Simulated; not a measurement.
# Where the states of free surface of ionic liquid ethylammonium methanesulfonate at 400 K lie

Free surface of ionic liquid ethylammonium methanesulfonate at 400 K. The cell, 95 atoms, is a snapshot of molecular dynamics with a classical force field. Calculated with the PBE functional (a plane-wave cutoff of 420 eV and the Γ point alone). The curves show what each element contributes.

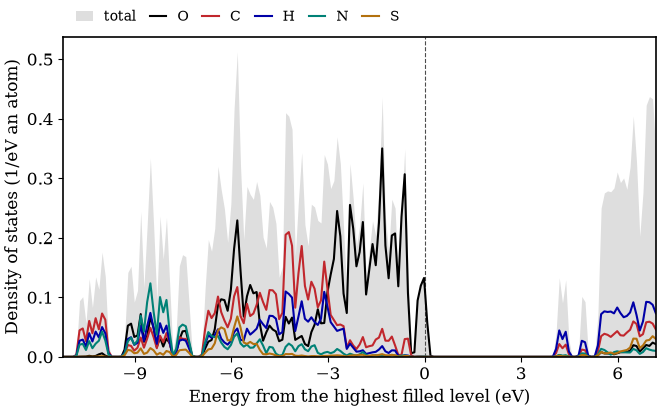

The gap between the highest filled and the lowest empty level is 4.2 eV. Only the Γ point was run; other k-points may narrow this a little. The uppermost 1.5 eV of filled states are mostly O p (about 85 %). Above the gap the curves fall short of the total, since atomic orbitals describe the empty states only in part. PBE as a rule gives too small a gap. Another cell of the same composition would give somewhat different levels, above all at the edges of the gap, where single levels can stand apart from the rest.

The run (SCF and DOS, PBE+D3(BJ), H11C3SNO3, 95 atoms, k-mesh 1×1×1, cutoff 420 eV) took 13 s on 4 threads of Arm Neoverse V2, shared host.
